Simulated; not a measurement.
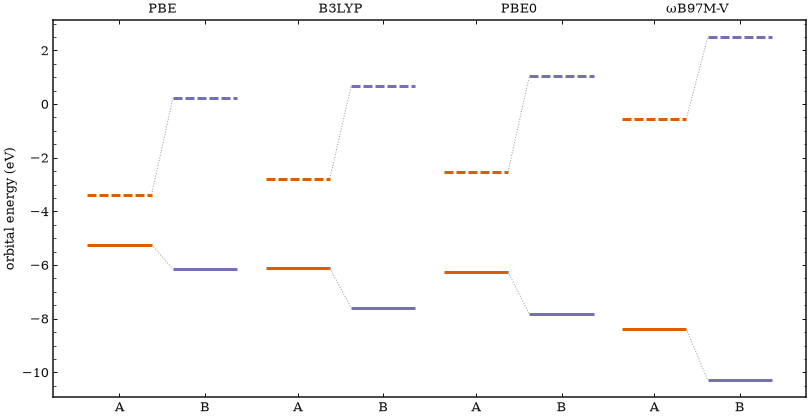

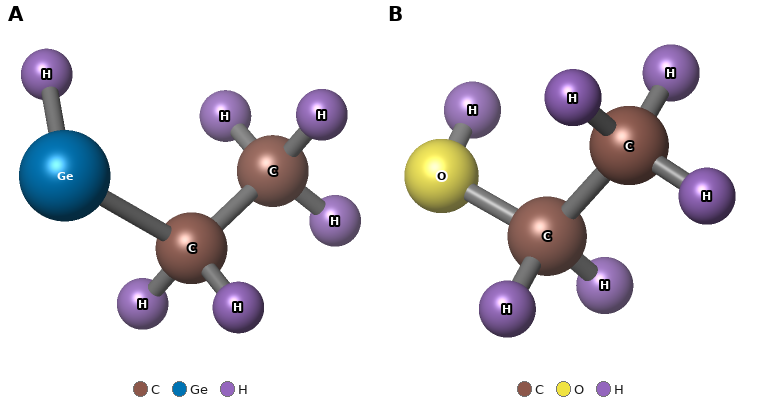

One change: A, C₂H₆Ge (SMILES C[CH2][GeH]), becomes B, C₂H₆O (SMILES CCO). GeH on C is replaced by OH. HOMO (solid) and LUMO (dashed) computed in def2-TZVPP at PBE0-D4/def2-TZVP geometries, both minima by their frequencies, gas phase. Empty levels above zero depend strongly on the basis.

**What does the change do to HOMO and LUMO?**

PBE: the HOMO falls by 0.91 eV, the LUMO rises by 3.59 eV, and the separation goes from 1.86 to 6.37 eV. B3LYP: the HOMO falls by 1.48 eV, the LUMO rises by 3.46 eV, and the separation goes from 3.34 to 8.28 eV. PBE0: the HOMO falls by 1.57 eV, the LUMO rises by 3.58 eV, and the separation goes from 3.75 to 8.90 eV. ωB97M-V: the HOMO falls by 1.91 eV, the LUMO rises by 3.03 eV, and the separation goes from 7.84 to 12.78 eV.

**Do the functionals agree on the effect?**

They agree on the direction for both levels; the HOMO shift lies between −1.91 and −0.91 eV and the LUMO shift between 3.03 and 3.59 eV, while the separations themselves differ by up to 6.4 eV between functionals.
